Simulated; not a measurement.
```xyz
14

Si   -0.0438    0.5386    0.1091
H     0.3913   -2.3579    0.9969
C     1.4050    0.3653   -1.0457
H     1.5224   -0.6735   -1.3667
C     0.1134    1.0842    1.7105
C    -1.6750    0.0345   -0.6312
H     1.2689    0.9727   -1.9444
H     2.3250    0.6802   -0.5509
H    -0.7366    1.1773    2.3771
H     1.0695    1.3718    2.1332
H     0.3993   -2.9744    0.5726
H    -1.6533   -1.0151   -0.9373
H    -1.9073    0.6300   -1.5180
H    -2.4787    0.1662    0.0948
```

The product side of a reaction path; geometry: PBE0-D4/def2-TZVP.

All numbers below come from RKS PBE0-D4/def2-TZVPP.

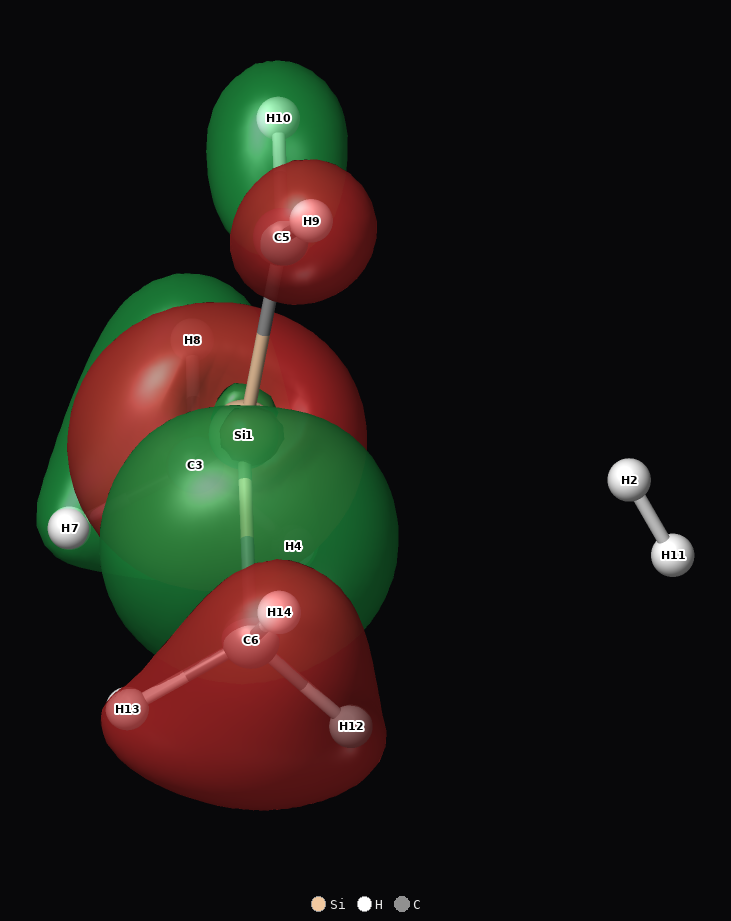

C$_{3}$H$_{8}$Si···H$_{2}$. The HOMO−1 at ±0.1 Å⁻³ᐟ² (green and red are the two phases), seen at an oblique angle.

**Describe this orbital and give its energy.**

It lies mainly on C3 (about 25 %), C6 (about 25 %) and Si1 (about 20 %). Its energy is −9.00 eV.

Time and hardware: the PBE0-D4/def2-TZVPP run behind this (14 atoms in its input) took 2.2 s on 4 threads of Arm Neoverse V2. The command was `dft run in.yaml --threads 4 --pin off --events-out ev --progress --plain --max-ram 9574MiB`. The host was shared, and the program was a development build.
